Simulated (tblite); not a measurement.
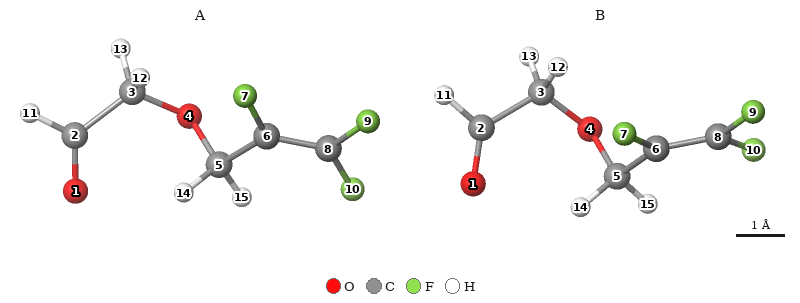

Two geometries of C$_{5}$H$_{5}$F$_{3}$O$_{2}$, drawn at one scale. One is the start of a relaxation, the other its converged end. Style: ball-and-stick. Shown at a tilt.

All numbers below come from GFN2-xTB geometry optimisation, gas phase in tblite. 

Which of the two is the end point?

Structure B is the relaxed one. The atom that moves furthest after the best rigid fit is F7 (0.93 Å). Largest moves by element: F 0.93 Å, O 0.60 Å, H 0.59 Å, C 0.35 Å. Near-neighbour distances that change, for instance: C8–F10 1.357 → 1.323 Å, O1–C2 1.228 → 1.196 Å, C8–F9 1.346 → 1.322 Å, C2–C3 1.522 → 1.511 Å. Among the angles between lasting bonds that change: F9–C8–F10 118.9° → 110.8°, C6–C8–F9 120.1° → 126.1°, H14–C5–H15 106.9° → 109.8°. Groups turn about C5–C6 by about 25°, O4–C5 by about 25°. After 86 geometry steps the energy has fallen by 22.7 kJ/mol. The run took 0.42 s on 1 thread of Arm Neoverse V2, on a shared host.
